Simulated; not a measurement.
Am¹⁴⁺ (Z = 95, 81 electrons) in the configuration [Xe] 4f14 5d10 6s2 6p1 (6p1/2: 1). The calculation used the in-house radial solver at this level: Dirac Kohn-Sham, BLYP, spin-unpolarised, spherical densities, point nucleus.

Wanted: the number of electrons inside radius r (solid) and the radial density 4πr²ρ (dashed).

The count levels off at 81 electrons. Half of them lie within 0.282 bohr, 90 % within 0.849 bohr and 99 % within 1.48 bohr. The radial density has minima at 0.0172, 0.0709 and 0.199 bohr, where the count stands at 2.1, 10.9 and 30.2; these part the shells that the density resolves.

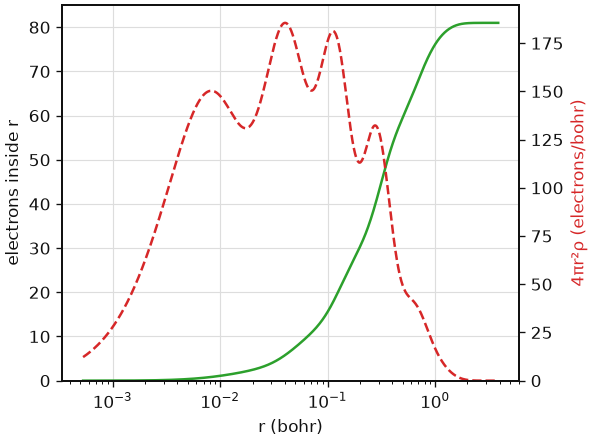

The run behind this took 0.19 s on one thread of Arm Neoverse V2. The host was shared with other jobs.
